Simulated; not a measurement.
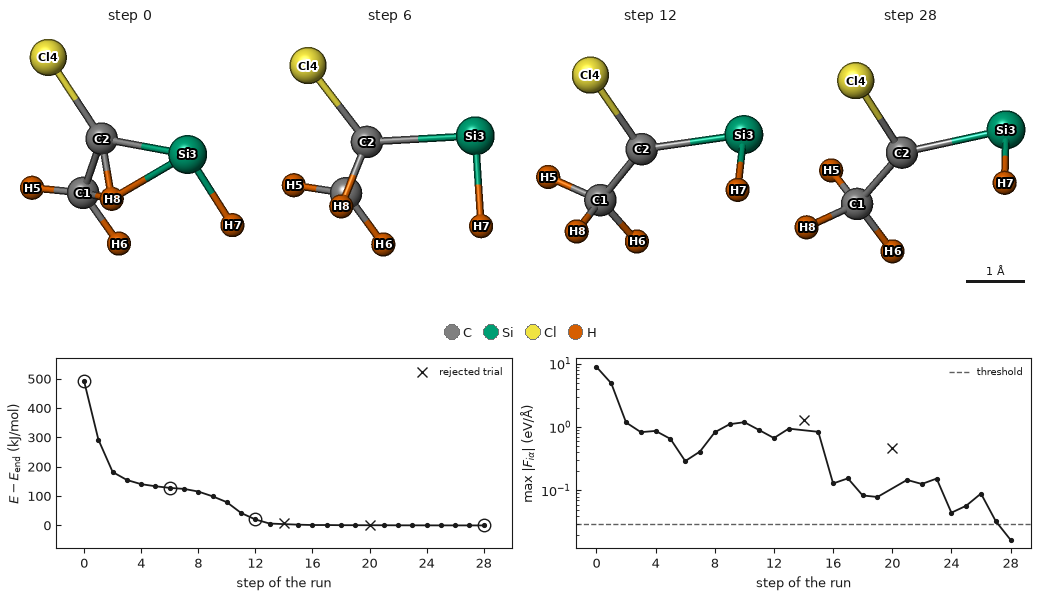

Frames of a relaxation of C₂H₄ClSi (charge +1), marked on the history of the run. The picture is a ball-and-stick view, seen at a tilt.



These are results of an electronic-structure code, RKS PBE-D4/def2-SVP, not measurements.

Input
```yaml
crystal:
  periodic: [false, false, false]
  atoms:
    - {symbol: C, position_ang: [-0.161319, 1.300626, -0.276829]}
    - {symbol: C, position_ang: [-0.414601, -0.013978, -0.441786]}
    - {symbol: Si, position_ang: [0.485850, -1.156194, 0.611793]}
    - {symbol: Cl, position_ang: [-1.528009, -0.627022, -1.581625]}
    - {symbol: H, position_ang: [-0.662030, 2.059240, -0.872393]}
    - {symbol: H, position_ang: [0.556867, 1.642378, 0.462631]}
    - {symbol: H, position_ang: [1.438993, -0.594498, 1.584703]}
    - {symbol: H, position_ang: [0.481232, 0.467264, -0.149410]}
basis:
  gaussian: {orbitals: def2-SVP}
total_charge: 1
hamiltonian: {xc: pbe, dispersion: d4}
relax: {f_tol: 0.03, max_steps: 250}
```

Command:
```bash
dft run in.yaml --threads 2 --pin off --events-out ev --progress --plain --max-ram 4352MiB
```

Q: Describe the path.

A: After 26 accepted moves (28 points after the start) the energy has fallen by 491.4 kJ/mol. The largest force component goes from 8.9 to 0.017 eV/Å. The line search rejected the trial steps at points 14, 20 of the run, counted from 0. H8 moves most after the best rigid fit: 1.59 Å. By element the largest moves are H 1.59 Å, Si 1.05 Å, Cl 0.85 Å, C 0.43 Å. Near-neighbour distances that change, for instance: Si3–H8 1.793 → 3.892 Å, C2–H8 1.058 → 2.122 Å, C1–C2 1.349 → 1.461 Å, C2–Si3 1.796 → 1.868 Å. Bonds break: C2–H8 (1.06 → 2.12 Å). Bond angles that change, for instance: C2–C1–H8 50.4° → 110.2°, H5–C1–H8 153.4° → 104.7°, H6–C1–H8 76.4° → 110.8°. Among other motions, groups turn about C2–Si3 by about 95°. From step 0 to 6: H8 moves most (0.65 Å), energy −363.5 kJ/mol. From step 6 to 12: H7 moves most (0.99 Å), energy −107.6 kJ/mol. From step 12 to 28: H8 moves most (0.53 Å), energy −20.4 kJ/mol.

```tsv
step	E − E(0), kJ/mol	largest force component, eV/Å	note
0	0.00	8.8826	
1	-198.90	4.8953	
2	-309.33	1.1825	
3	-336.52	0.8317	
4	-350.77	0.8698	
5	-357.86	0.6513	
6	-363.47	0.2908	
7	-366.86	0.4120	
8	-375.89	0.8281	
9	-392.15	1.1099	
10	-412.16	1.1942	
11	-449.00	0.8969	
12	-471.09	0.6716	
13	-485.06	0.9447	
14	-482.31	1.2881	rejected
15	-488.90	0.8419	
16	-490.11	0.1291	
17	-490.12	0.1553	
18	-490.66	0.0835	
19	-490.73	0.0790	
20	-490.28	0.4693	rejected
21	-490.86	0.1468	
22	-491.10	0.1266	
23	-491.17	0.1541	
24	-491.24	0.0446	
25	-491.34	0.0575	
26	-491.37	0.0894	
27	-491.43	0.0328	
28	-491.45	0.0167
```

The run behind this (8 atoms in its input) needed 69 s of wall time on 2 threads of Intel Xeon Platinum 8259CL. The host was shared, and the program was a development build.
